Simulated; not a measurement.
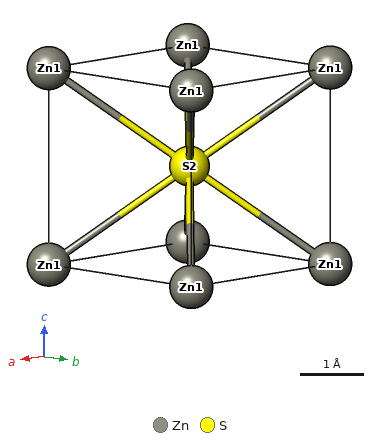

The input geometry (ball-and-stick view of the cell of the calculation, seen at an oblique angle; atoms are numbered from 1 in the order of the input).

ZnS: single-point calculation

System: ZnS (Pm-3m, 2 atoms in the cell).
Method: DFT, PBEsol, plane waves, PAW, no spin polarisation.

The structure was built on a prototype by a generator. The geometry comes from this level: r2SCAN. It belongs to a series of runs on one base structure; here: drawn settings. Figures and captions count atoms from 1; the log counts them from 0 in places.

Output
```
Engine: dft, aarch64-unknown-linux-gnu
Pseudopotentials: kind: paw
Pseudopotential: Zn, paw, valence charge 12, recommended cutoff 420 eV (normal), Zn.paw
Pseudopotential: S, paw, valence charge 6, recommended cutoff 420 eV (normal), S.paw
Functional definition: PBEsol
  exchange = pbesol_x
  correlation = pbesol_c
Crystal: 2 atoms, lattice volume = 32.134 Å³
Basis set: ecut = 420 eV, 619 PW (Γ)
Bands: 13, of which v1, the nominal top of the filled ones, is band 9 counted from 1 (8 counted from 0)
Symmetry: 48 space group operations
Space group: Pm-3m (ITA 221), of the structure as read, at distance tolerance 3.2e-5 Å
k-points: 35 of 512
Non-local potential: Zn, projectors of the file, l = 0: 2, l = 1: 2, l = 2: 3, l = 3: 1
Non-local potential: S, projectors of the file, l = 0: 2, l = 1: 2, l = 2: 2
PAW form: soft (Blöchl's): semilocal exchange-correlation on the pseudo side does not see the compensation charge
PAW frozen core: Zn, regenerated for the run's functional, and the local potential with it (the file was generated under x = pbe(κ = 0.804, μ = 0.2195149727645171), c = pbe(β = 0.06672455060314922))
PAW frozen core: S, regenerated for the run's functional, and the local potential with it (the file was generated under x = pbe(κ = 0.804, μ = 0.2195149727645171), c = pbe(β = 0.06672455060314922))
PAW one-centre angular grid: Zn, 590 points (default); XC on 64 Gauss nodes
PAW one-centre angular grid: S, 110 points (default); XC on 64 Gauss nodes
Initial density: superposition of atomic densities (neutral atoms: chi_scale 0, normalization atom), corrected by the library's trained network
Initial wavefunctions: pseudopotential atomic-orbital guess
Functional: x = pbesol(κ = 0.804, μ = 0.12345679012345678), c = pbesol(β = 0.046)
SCF iter   1: F=—  HF=-4165.614814 eV  |F-HF|=—  |Δ(HF+E_count)|=         —  Δρ=6.49e-3  dr2=2.02e-2  ethr=1.77e-3  ⟨swp⟩=5.6  Hψ=2598  notcnv=0
preconditioner: auto → none  [insulator: Δε(μ)=0.152 eV  Ē_g=11.839 eV  σ=0.020 eV  W_gap=0.56  n_scr=6 (ndim 8)  ℏωp=27.8 eV  f_vac=0.000  D(μ)=1.69/eV (n_scr^D=18)  ε∞_Penn≈6.5]
SCF iter   2: F=—  HF=-4165.611074 eV  |F-HF|=—  |Δ(HF+E_count)|=   3.74e-3  Δρ=3.11e-3  dr2=5.69e-3  ethr=1.12e-4  ⟨swp⟩=1.6  Hψ=777  notcnv=0
SCF iter   3: F=—  HF=-4165.610217 eV  |F-HF|=—  |Δ(HF+E_count)|=   8.57e-4  Δρ=2.32e-3  dr2=8.06e-4  ethr=3.16e-5  ⟨swp⟩=2.0  Hψ=829  notcnv=0
SCF iter   4: F=—  HF=-4165.609767 eV  |F-HF|=—  |Δ(HF+E_count)|=   4.50e-4  Δρ=2.69e-4  dr2=2.25e-5  ethr=4.48e-6  ⟨swp⟩=2.0  Hψ=847  notcnv=0
SCF iter   5: F=—  HF=-4165.609768 eV  |F-HF|=—  |Δ(HF+E_count)|=   6.85e-7  Δρ=1.13e-4  dr2=2.74e-6  ethr=1.25e-7  ⟨swp⟩=2.0  Hψ=724  notcnv=0
SCF iter   6: F=—  HF=-4165.609767 eV  |F-HF|=—  |Δ(HF+E_count)|=   5.74e-7  Δρ=4.92e-5  dr2=6.33e-7  ethr=1.52e-8  ⟨swp⟩=2.2  Hψ=652  notcnv=0
SCF iter   7: F=—  HF=-4165.609768 eV  |F-HF|=—  |Δ(HF+E_count)|=   6.84e-7  Δρ=3.32e-6  dr2=2.33e-9  ethr=3.52e-9  ⟨swp⟩=2.3  Hψ=720  notcnv=0
SCF iter   8: F=—  HF=-4165.609768 eV  |F-HF|=—  |Δ(HF+E_count)|=  3.78e-10  Δρ=1.59e-7  dr2=1.05e-11  ethr=1.30e-11  ⟨swp⟩=2.2  Hψ=757  notcnv=0
SCF iter   9: F=-4165.609768 eV  HF=-4165.609768 eV  |F-HF|=9.09e-13  |Δ(HF+E_count)|=  9.09e-13  Δρ=1.75e-8  dr2=8.91e-14  ethr=1.00e-12  ⟨swp⟩=2.2  Hψ=910  notcnv=0
SCF 1 converged in 9 iterations: F = -4165.609768 eV  dr2 = 8.91e-14
  greatest PAW one-centre occupation: 0.986 electrons in one spin orbital (limit 2), on the Zn atom at site 0 (counted from 0), in its partial waves of l = 2
```

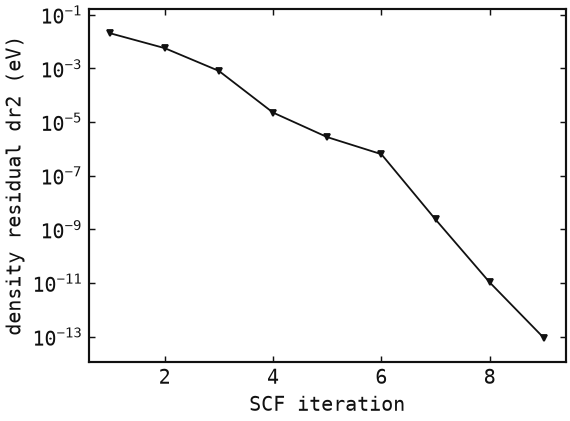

Convergence of the self-consistent field: density residual dr2 against the SCF iteration. The residual falls at every step.

```
NSCF: frozen V_eff on 35 k-points
Optics k sum: 0 of 35 k-points
Optics k sum: 2 of 35 k-points
Optics k sum: 4 of 35 k-points
Optics k sum: 6 of 35 k-points
Optics k sum: 7 of 35 k-points
Optics k sum: 9 of 35 k-points
Optics k sum: 11 of 35 k-points
Optics k sum: 13 of 35 k-points
Optics k sum: 14 of 35 k-points
Optics k sum: 16 of 35 k-points
Optics k sum: 18 of 35 k-points
Optics k sum: 20 of 35 k-points
Optics k sum: 21 of 35 k-points
Optics k sum: 23 of 35 k-points
Optics k sum: 25 of 35 k-points
Optics k sum: 27 of 35 k-points
Optics k sum: 28 of 35 k-points
Optics k sum: 30 of 35 k-points
Optics k sum: 32 of 35 k-points
Optics k sum: 34 of 35 k-points
Optics k sum: 35 of 35 k-points
Optics k sum: 0 of 35 k-points
Optics k sum: 2 of 35 k-points
Optics k sum: 4 of 35 k-points
Optics k sum: 6 of 35 k-points
Optics k sum: 7 of 35 k-points
Optics k sum: 9 of 35 k-points
Optics k sum: 11 of 35 k-points
Optics k sum: 13 of 35 k-points
Optics k sum: 14 of 35 k-points
Optics k sum: 16 of 35 k-points
Optics k sum: 18 of 35 k-points
Optics k sum: 20 of 35 k-points
Optics k sum: 21 of 35 k-points
Optics k sum: 23 of 35 k-points
Optics k sum: 25 of 35 k-points
Optics k sum: 27 of 35 k-points
Optics k sum: 28 of 35 k-points
Optics k sum: 30 of 35 k-points
Optics k sum: 32 of 35 k-points
Optics k sum: 34 of 35 k-points
Optics k sum: 35 of 35 k-points
Optics k sum: 0 of 35 k-points
Optics k sum: 2 of 35 k-points
Optics k sum: 4 of 35 k-points
Optics k sum: 6 of 35 k-points
Optics k sum: 7 of 35 k-points
Optics k sum: 9 of 35 k-points
Optics k sum: 11 of 35 k-points
Optics k sum: 13 of 35 k-points
Optics k sum: 14 of 35 k-points
Optics k sum: 16 of 35 k-points
Optics k sum: 18 of 35 k-points
Optics k sum: 20 of 35 k-points
Optics k sum: 21 of 35 k-points
Optics k sum: 23 of 35 k-points
Optics k sum: 25 of 35 k-points
Optics k sum: 27 of 35 k-points
Optics k sum: 28 of 35 k-points
Optics k sum: 30 of 35 k-points
Optics k sum: 32 of 35 k-points
Optics k sum: 34 of 35 k-points
Optics k sum: 35 of 35 k-points
Optics k sum: 0 of 35 k-points
Optics k sum: 2 of 35 k-points
Optics k sum: 4 of 35 k-points
Optics k sum: 6 of 35 k-points
Optics k sum: 7 of 35 k-points
Optics k sum: 9 of 35 k-points
Optics k sum: 11 of 35 k-points
Optics k sum: 13 of 35 k-points
Optics k sum: 14 of 35 k-points
Optics k sum: 16 of 35 k-points
Optics k sum: 18 of 35 k-points
Optics k sum: 20 of 35 k-points
Optics k sum: 21 of 35 k-points
Optics k sum: 23 of 35 k-points
Optics k sum: 25 of 35 k-points
Optics k sum: 27 of 35 k-points
Optics k sum: 28 of 35 k-points
Optics k sum: 30 of 35 k-points
Optics k sum: 32 of 35 k-points
Optics k sum: 34 of 35 k-points
Optics k sum: 35 of 35 k-points
Optics k sum: 0 of 35 k-points
Optics k sum: 2 of 35 k-points
Optics k sum: 4 of 35 k-points
Optics k sum: 6 of 35 k-points
Optics k sum: 7 of 35 k-points
Optics k sum: 9 of 35 k-points
Optics k sum: 11 of 35 k-points
Optics k sum: 13 of 35 k-points
Optics k sum: 14 of 35 k-points
Optics k sum: 16 of 35 k-points
Optics k sum: 18 of 35 k-points
Optics k sum: 20 of 35 k-points
Optics k sum: 21 of 35 k-points
Optics k sum: 23 of 35 k-points
Optics k sum: 25 of 35 k-points
Optics k sum: 27 of 35 k-points
Optics k sum: 28 of 35 k-points
Optics k sum: 30 of 35 k-points
Optics k sum: 32 of 35 k-points
Optics k sum: 34 of 35 k-points
Optics k sum: 35 of 35 k-points
output.optics: what the bands over the 45 summed would add to eps1, eps2 and the energy-loss function is held between a lower and an upper bound (5 Lanczos steps). eps1, eps2 and their loss function (loss_summed_bands) are given on every row as the summed bands alone make them. Along an axis, on a row where the two bounds hold the loss function to about 1 % of the greater of itself and 0.5 % of |1/eps|, its cell (loss_completed) is given, with the completed eps1 and eps2 that it is formed of (a cell that is left empty reads nan in the table and null in the record). The two bounds hold it so along every axis on all 150 rows up to 15.000 eV. The run works to bound the rows up to 36.129 eV and no higher ones: a peak of the loss function over that energy may be left empty with no warning. To have the run work for it, set output.optics.bands.spectra_wanted_up_to to a higher energy. perfect_screening_sum, loss_f_sum_n_eff and, beside carriers, perfect_screening_limit are those of loss_summed_bands: over the bounded function the two sums would run over rows that are not all bounded, and lack what the bands left out lay past the top of the energy grid. Bounded is said of the bands left out alone, which are those that the basis at basis.ecutwfc holds: it says nothing of that cutoff, of the k-point mesh, of what the sum inside its cells errs by (eps2_relative_error), of the factors of all_electron_strengths, nor of how far the SCF is converged. The bands left out are taken at the k-points, and what their mean over the points' cells stands off that by is in neither bound: the run's estimate of it, which the test of a row counts in, is 0.01 % of |eps| at the most among the values given; where the mean stood off by over 0.5 % the points' spread read 0.1 to 3 times that
SCF converged after 9 iterations
Free energy (F): -4165.609768 eV
Harris-Foulkes:  -4165.609768 eV  (|F-HF|=9.09e-13)
Internal energy: -4165.608373 eV  (E = F + TS)
E sigma→0 (E₀):  -4165.609071 eV
Entropy (-TS):   -0.001395 eV (-0.697 meV/atom)
Fermi energy:    9.191686 eV
--- Per-component energies (eV) ---
  E_band       = 52.892856
  E_kinetic    = 236.415568
  E_local      = -1760.669341  (includes V_loc(G=0)·N_el)
  E_nonlocal   = 646.959225
  E_hartree    = 737.112281
  E_xc         = -230.436694
  E_vxc        = -138.141415  (∫ρ·V_xc dr)
  E_paw        = -2377.747672  (= ΣΔE_a)
  E_vpaw       = -405.895407  (= ΣTr[D̂ρ^β])
  E_aug_tail   = -0.000348  (compensation charges beyond the density's cutoff)
  E_ewald      = -1418.100696
  E_core_change = 0.859304  (= ΣΔE_core)
  E_smearing   = -0.001395  (= −TS)
  E_closure    = -0.000000  (closes the sum)
  Σ components = -4165.609768   (vs F -4165.609768, Δ=0.00e0)
--- Band table (eV; the first three rows and the last of 35) ---
  k-point 0: bands = ["-5.3290", "2.1100", "2.1100", "2.5196", "2.5196", "2.5196", "7.9064", "7.9064", "7.9064", "8.6602", "15.2128", "15.2128", "21.4116"]
  k-point 1: bands = ["-5.1679", "2.1201", "2.1232", "2.4823", "2.4823", "2.5227", "6.2030", "8.0795", "8.0795", "9.8847", "15.3568", "16.0007", "20.2063"]
  k-point 2: bands = ["-4.7224", "2.0654", "2.1445", "2.3968", "2.3968", "2.5300", "4.2989", "8.5334", "8.5334", "10.9742", "15.7659", "16.5795", "18.3433"]
  k-point 34: bands = ["-1.6954", "1.7445", "1.7445", "1.7445", "2.6670", "2.6670", "6.5793", "6.5793", "6.5793", "10.3876", "10.3876", "10.3876", "11.4639"]
```

This output came from the following input.

The input
```yaml
crystal:
  lattice:
    - [3.1792338589, 0.0, 0.0]
    - [0.0, 3.1792338589, 0.0]
    - [0.0, 0.0, 3.1792338589]
  atoms:
    - { symbol: Zn, position: [0.0, 0.0, 0.0] }
    - { symbol: S, position: [0.5, 0.5, 0.5] }
kpoints:
  mp_grid: { grid: [8, 8, 8] }
hamiltonian:
  xc: pbesol
scf:
  occupations: { method: fermi_dirac, width: 0.02 }
output:
  optics:
    e_range: [0, 15]
    de: 0.1
    sigma: 0.03
    scissors: 0
    scheme: fermi_dirac
    drude_damping: 0.2
    bands: auto
```

Launched with:
```bash
dft run input.yaml --threads 4 --pin off --max-ram 3686MiB --backend cpu --events-out ev --progress --plain --runs-dir out
```

Summary

| quantity | value |
| --- | --- |
| outcome | converged |
| space group (tolerance 0.01 Å) | Pm-3m (221) |
| electrons treated | 18 |
| free energy | −4165.6098 eV |
| Fermi energy | 9.192 eV |
| band gap | none (metallic) |
| hardware | 4 threads of Arm Neoverse V1, 24 GiB of memory available, shared host |
| wall time | 25 s (CPU time 96 s) |
| peak memory | 0.62 GiB |

Settings chosen away from the usual ones: drawn settings. Warnings of the run: the optical spectrum is taken on partly filled bands.
